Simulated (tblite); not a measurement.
**Geometry relaxation of C₅H₈F₂OSi**

System: C₅H₈F₂OSi.
Method: GFN2-xTB geometry optimisation, gas phase (tblite 0.8.0).

It belongs to a series of runs on one base structure; here: H on C replaced by CH2F.

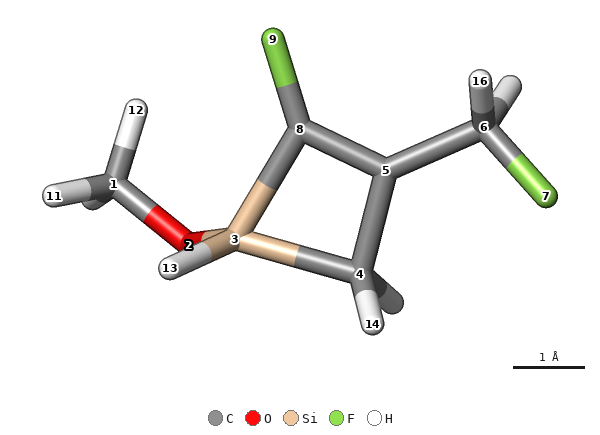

Figure 1. The structure as given in the input (stick view, seen at a tilt; atoms are numbered from 1 in the order of the input). Bond lengths as drawn: C–C 1.37 to 1.56 Å, C–F 1.34 to 1.35 Å, C–H 1.08 to 1.10 Å, C–O 1.42 Å, C–Si 1.87 Å, H–Si 1.48 Å and O–Si 1.64 Å.

**Key numbers**

| quantity | value |
| --- | --- |
| outcome | converged |
| total energy | −817.1708 eV |
| hardware | 1 CPU thread, shared host |
| wall time | 0.74 s |
| peak memory | 0.18 GiB |

**The input**
```
{"job": {"kind": "relax", "xc": "GFN2-xTB", "basis": "xTB"}, "charge": 0, "multiplicity": 1}
C      3.084300     0.391400    -0.525100
O      2.063000    -0.592600    -0.653900
Si     0.545000    -0.122900    -1.058400
C     -0.890300    -1.182300    -0.496700
C     -1.336900    -0.047700     0.475700
C     -2.556500    -0.009100     1.448400
F     -3.394500    -1.037500     1.179200
C     -0.371300     0.888000     0.221800
F     -0.161400     2.111500     0.722300
H      4.010200    -0.106500    -0.260500
H      3.224500     0.923500    -1.472600
H      2.837800     1.102400     0.277800
H      0.443700     0.426200    -2.431400
H     -1.597900    -1.445000    -1.282200
H     -0.585000    -2.109600     0.005900
H     -3.112700     0.925900     1.351600
H     -2.208900    -0.103900     2.488100
```

The first line tells a small driver script what to run in tblite; the rest is the geometry in Å.

Run as:
```bash
OMP_NUM_THREADS=1 python <driver script> task.json out
```

**What the program printed**
```
step      E/eV     max force
  0    -816.80201    1.974
  1    -816.90678    0.881
  2    -816.94556    0.564
  3    -816.97640    0.508
  4    -817.02311    0.537
  5    -817.04900    0.417
  6    -817.07515    0.337
  7    -817.08806    0.213
  8    -817.09357    0.161
  9    -817.09589    0.099
 10    -817.09754    0.108
 11    -817.09910    0.098
 12    -817.10058    0.124
 13    -817.10200    0.117
 14    -817.10363    0.114
 15    -817.10577    0.144
 16    -817.10875    0.166
 17    -817.11281    0.209
 18    -817.11782    0.194
 19    -817.12308    0.169
 20    -817.12800    0.144
 21    -817.13239    0.160
 22    -817.13626    0.183
 23    -817.13943    0.157
 24    -817.14173    0.124
 25    -817.14337    0.094
 26    -817.14473    0.092
 27    -817.14603    0.090
 28    -817.14722    0.112
 29    -817.14826    0.119
 30    -817.14927    0.099
 31    -817.15040    0.077
 32    -817.15156    0.079
 33    -817.15249    0.063
 34    -817.15315    0.054
 35    -817.15370    0.056
 36    -817.15426    0.066
 37    -817.15481    0.074
 38    -817.15533    0.064
 39    -817.15582    0.063
 40    -817.15630    0.064
 41    -817.15674    0.054
 42    -817.15718    0.068
 43    -817.15765    0.062
 44    -817.15818    0.059
 45    -817.15860    0.046
 46    -817.15887    0.034
 47    -817.15907    0.032
 48    -817.15933    0.038
 49    -817.15963    0.046
 50    -817.15991    0.038
 51    -817.16015    0.037
 52    -817.16043    0.038
 53    -817.16081    0.056
 54    -817.16130    0.061
 55    -817.16172    0.043
 56    -817.16202    0.042
 57    -817.16233    0.054
 58    -817.16277    0.061
 59    -817.16330    0.055
 60    -817.16375    0.042
 61    -817.16405    0.037
 62    -817.16427    0.040
 63    -817.16446    0.050
 64    -817.16464    0.037
 65    -817.16478    0.026
 66    -817.16487    0.023
 67    -817.16501    0.034
 68    -817.16521    0.042
 69    -817.16544    0.045
 70    -817.16564    0.034
 71    -817.16581    0.035
 72    -817.16600    0.029
 73    -817.16622    0.035
 74    -817.16643    0.039
 75    -817.16660    0.035
 76    -817.16676    0.035
 77    -817.16695    0.037
 78    -817.16722    0.049
 79    -817.16757    0.068
 80    -817.16799    0.066
 81    -817.16848    0.062
 82    -817.16900    0.062
 83    -817.16945    0.052
 84    -817.16974    0.047
 85    -817.16996    0.040
 86    -817.17014    0.031
 87    -817.17034    0.032
 88    -817.17044    0.030
 89    -817.17055    0.025
 90    -817.17061    0.022
 91    -817.17066    0.015
 92    -817.17069    0.013
 93    -817.17072    0.015
 94    -817.17076    0.017
 95    -817.17079    0.013
 96    -817.17082    0.010
 97    -817.17083    0.009
```

**Trajectory as extended XYZ (Å, eV, eV/Å), 6 of the 98 frames kept, from step=0 to step=97**
```
17
Properties=species:S:1:pos:R:3:forces:R:3 step=0 energy=-816.80201
C     3.0843    0.3914   -0.5251   -0.2100  -0.0840   0.0710
O     2.0630   -0.5926   -0.6539   -0.2100   0.6140  -0.1520
Si    0.5450   -0.1229   -1.0584    1.0770   0.3330  -0.8340
C    -0.8903   -1.1823   -0.4967   -0.5000  -0.2840   0.9580
C    -1.3369   -0.0477    0.4757    0.2910   0.7350  -0.0590
C    -2.5565   -0.0091    1.4484    1.7300   0.0510  -0.9490
F    -3.3945   -1.0375    1.1792   -0.2980  -0.2820   0.0030
C    -0.3713    0.8880    0.2218   -1.0890  -1.2850   0.1770
F    -0.1614    2.1115    0.7223   -0.3850   0.3560   0.4980
H     4.0102   -0.1065   -0.2605    0.0840  -0.2160   0.0020
H     3.2245    0.9235   -1.4726   -0.0760  -0.0290   0.2180
H     2.8378    1.1024    0.2778   -0.0080  -0.1320  -0.3320
H     0.4437    0.4262   -2.4314    0.1400  -0.1420   0.2920
H    -1.5979   -1.4450   -1.2822   -0.1400   0.1250   0.3420
H    -0.5850   -2.1096    0.0059   -0.3880   0.2860   0.0370
H    -3.1127    0.9259    1.3516   -0.0110   0.0660  -0.1600
H    -2.2089   -0.1039    2.4881   -0.0050  -0.1110  -0.1130
17
Properties=species:S:1:pos:R:3:forces:R:3 step=19 energy=-817.12308
C     3.1435    0.3465   -0.5356   -0.0680   0.0010  -0.0200
O     2.0237   -0.4845   -0.7086   -0.0400  -0.0780   0.0230
Si    0.5254   -0.0220   -1.0949   -0.0680  -0.0070   0.0560
C    -0.8753   -1.1569   -0.4364    0.0050   0.0430   0.0850
C    -1.3277   -0.0224    0.4611    0.0000   0.0390   0.0690
C    -2.4884   -0.0390    1.3970   -0.0410  -0.0330   0.0140
F    -3.3286   -1.0880    1.1041   -0.0430   0.0980   0.0620
C    -0.4531    0.9568    0.2094   -0.0440  -0.0310  -0.0290
F    -0.4625    2.1873    0.7923    0.0210  -0.0980  -0.0860
H     3.9942   -0.2829   -0.2665   -0.0910   0.0720  -0.0160
H     3.3570    0.8922   -1.4560    0.0720  -0.0400  -0.0210
H     2.9400    1.0722    0.2528    0.1250  -0.0070   0.0540
H     0.4325    0.4341   -2.4728   -0.0070   0.0950  -0.0650
H    -1.6468   -1.4556   -1.1461    0.0910   0.0850   0.0390
H    -0.5903   -2.0500    0.1164    0.0060   0.0630   0.0420
H    -3.0727    0.8920    1.3272    0.0290  -0.1530  -0.0660
H    -2.1780   -0.1678    2.4467    0.0520  -0.0470  -0.1400
17
Properties=species:S:1:pos:R:3:forces:R:3 step=39 energy=-817.15582
C     3.1829    0.2760   -0.5504   -0.0050   0.0130  -0.0120
O     1.9667   -0.4102   -0.6642   -0.0190  -0.0150   0.0050
Si    0.4936    0.0829   -1.0933    0.0220   0.0350  -0.0070
C    -0.8228   -1.1189   -0.3899    0.0210   0.0310  -0.0060
C    -1.3645    0.0147    0.4521   -0.0010  -0.0240   0.0150
C    -2.5116   -0.0806    1.3947   -0.0180  -0.0130  -0.0110
F    -3.3380   -1.1275    1.0660   -0.0360  -0.0420   0.0060
C    -0.5616    1.0408    0.1622    0.0100  -0.0090   0.0140
F    -0.6515    2.2889    0.6881   -0.0060   0.0160  -0.0020
H     3.9527   -0.4501   -0.2900    0.0010  -0.0210  -0.0080
H     3.4473    0.7643   -1.4891   -0.0100  -0.0030  -0.0340
H     3.1208    1.0318    0.2337   -0.0040   0.0220   0.0100
H     0.3982    0.5950   -2.4572    0.0420  -0.0380   0.0280
H    -1.5634   -1.5046   -1.0860    0.0120   0.0030   0.0190
H    -0.4679   -1.9517    0.2141   -0.0100   0.0130  -0.0250
H    -3.1245    0.8270    1.3791    0.0060   0.0420   0.0030
H    -2.1634   -0.2661    2.4200   -0.0040  -0.0110   0.0060
17
Properties=species:S:1:pos:R:3:forces:R:3 step=58 energy=-817.16277
C     3.2023    0.2643   -0.5783    0.0140  -0.0020  -0.0110
O     1.9566   -0.3743   -0.5585    0.0040  -0.0090   0.0050
Si    0.5027    0.1180   -1.0483    0.0380  -0.0230  -0.0270
C    -0.8074   -1.1043   -0.3713    0.0050   0.0110  -0.0080
C    -1.3822    0.0178    0.4631   -0.0090  -0.0330  -0.0030
C    -2.5377   -0.0984    1.3935   -0.0010   0.0060  -0.0100
F    -3.3770   -1.1209    1.0217   -0.0330  -0.0150  -0.0110
C    -0.6035    1.0626    0.1728    0.0030  -0.0130   0.0100
F    -0.7364    2.3116    0.6830    0.0030   0.0520   0.0150
H     3.9599   -0.4807   -0.3365    0.0150  -0.0050   0.0020
H     3.4099    0.6858   -1.5634   -0.0030   0.0100   0.0070
H     3.2304    1.0629    0.1652    0.0020   0.0130  -0.0180
H     0.4950    0.6067   -2.4244   -0.0290  -0.0190   0.0500
H    -1.5290   -1.4956   -1.0830   -0.0170   0.0000  -0.0010
H    -0.4544   -1.9383    0.2312    0.0100   0.0160  -0.0020
H    -3.1314    0.8213    1.4087   -0.0360   0.0350  -0.0130
H    -2.2048   -0.3265    2.4146    0.0330  -0.0240   0.0130
17
Properties=species:S:1:pos:R:3:forces:R:3 step=78 energy=-817.16722
C     3.2369    0.2702   -0.6168   -0.0030   0.0130  -0.0110
O     1.9903   -0.3607   -0.5099    0.0090   0.0160   0.0140
Si    0.5266    0.1162   -0.9864   -0.0110  -0.0470  -0.0090
C    -0.8021   -1.1037   -0.3425    0.0220  -0.0100  -0.0050
C    -1.4015    0.0197    0.4710   -0.0080  -0.0260  -0.0070
C    -2.5802   -0.1006    1.3725    0.0030  -0.0030  -0.0060
F    -3.4442   -1.0823    0.9458    0.0130   0.0140  -0.0160
C    -0.6028    1.0593    0.2157   -0.0310  -0.0080   0.0150
F    -0.7475    2.3073    0.7266    0.0190   0.0280   0.0080
H     4.0063   -0.4630   -0.3736   -0.0190  -0.0050   0.0010
H     3.3973    0.6426   -1.6297    0.0100   0.0000  -0.0110
H     3.3024    1.1078    0.0801   -0.0130  -0.0080   0.0020
H     0.4935    0.5867   -2.3667    0.0010   0.0130   0.0110
H    -1.4975   -1.4992   -1.0792   -0.0070   0.0130   0.0390
H    -0.4719   -1.9332    0.2785    0.0220  -0.0010  -0.0190
H    -3.1509    0.8338    1.4201    0.0140   0.0000   0.0000
H    -2.2618   -0.3888    2.3845   -0.0200   0.0090  -0.0040
17
Properties=species:S:1:pos:R:3:forces:R:3 step=97 energy=-817.17083
C     3.2589    0.2744   -0.6654    0.0010   0.0010   0.0010
O     2.0147   -0.3431   -0.4860   -0.0050  -0.0070  -0.0020
Si    0.5386    0.1178   -0.9365   -0.0020   0.0030   0.0030
C    -0.7767   -1.1137   -0.2924    0.0010  -0.0020   0.0000
C    -1.3992    0.0095    0.5036   -0.0060   0.0020  -0.0050
C    -2.6226   -0.1017    1.3440    0.0010   0.0010   0.0030
F    -3.5089   -1.0126    0.8157    0.0060   0.0070   0.0010
C    -0.5941    1.0498    0.2720   -0.0050   0.0000  -0.0010
F    -0.7469    2.2972    0.7825    0.0020  -0.0020  -0.0010
H     4.0305   -0.4506   -0.4064    0.0010   0.0010   0.0020
H     3.3905    0.5907   -1.7014    0.0010   0.0010  -0.0040
H     3.3476    1.1468   -0.0159    0.0020   0.0050   0.0050
H     0.4785    0.6101   -2.3080   -0.0010  -0.0030  -0.0020
H    -1.4654   -1.5315   -1.0219    0.0000   0.0010   0.0020
H    -0.4285   -1.9281    0.3385    0.0010  -0.0010   0.0010
H    -3.1484    0.8570    1.4148    0.0040   0.0010   0.0010
H    -2.3759   -0.4601    2.3530   -0.0010  -0.0070  -0.0030
```

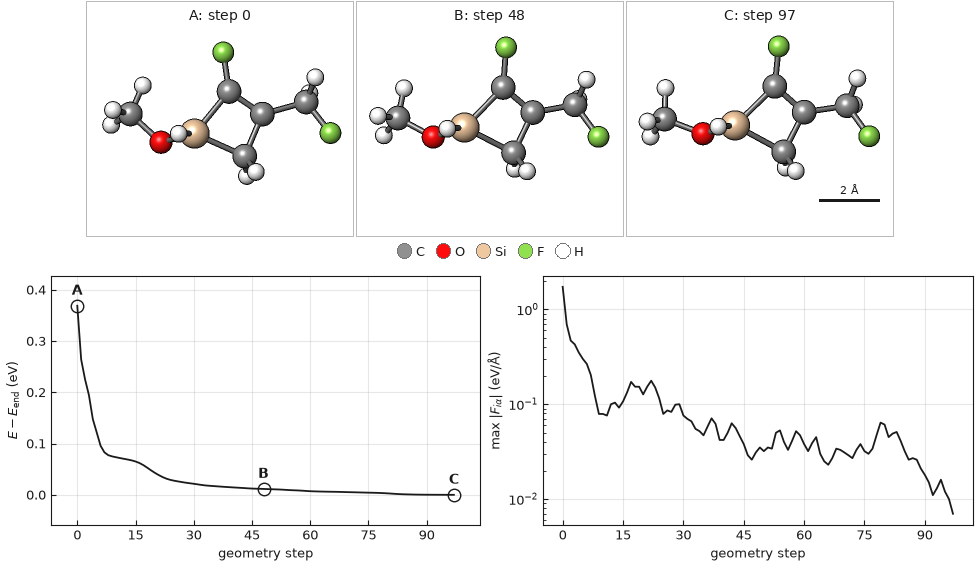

Figure 2. Frames of the relaxation (ball-and-stick view, seen at a tilt) above the curves, on which the letters mark them (steps are counted from 0).

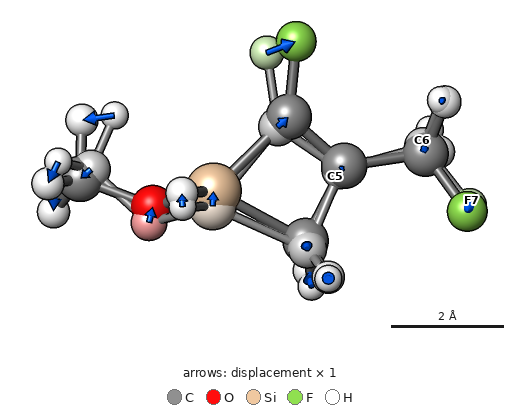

Figure 3. Start (faint) and end (solid) with the displacements as blue arrows, at true length (ball-and-stick view, seen at a tilt). The two geometries are laid on each other by the best rigid fit. The atom that moves furthest after the best rigid fit is F9 (0.61 Å). By element the largest moves are F 0.61 Å, H 0.59 Å, O 0.30 Å, C 0.28 Å, Si 0.28 Å. Among the contacts that change: C5–C6 1.560 → 1.488 Å, C4–C5 1.560 → 1.511 Å, Si3–C4 1.870 → 1.913 Å, C5–C8 1.368 → 1.336 Å. Among the angles that change: C1–O2–Si3 119.2° → 130.7°, O2–Si3–C4 118.3° → 110.6°, Si3–C8–F9 132.3° → 139.2°. The energy falls by 0.369 eV in 97 geometry steps. Largest force component: 1.7 eV/Å at the start, 0.007 eV/Å at the end. (Atoms are counted from 1 in the order of the input.)

Hardware: one thread of Arm Neoverse V1. The machine was shared with other jobs.
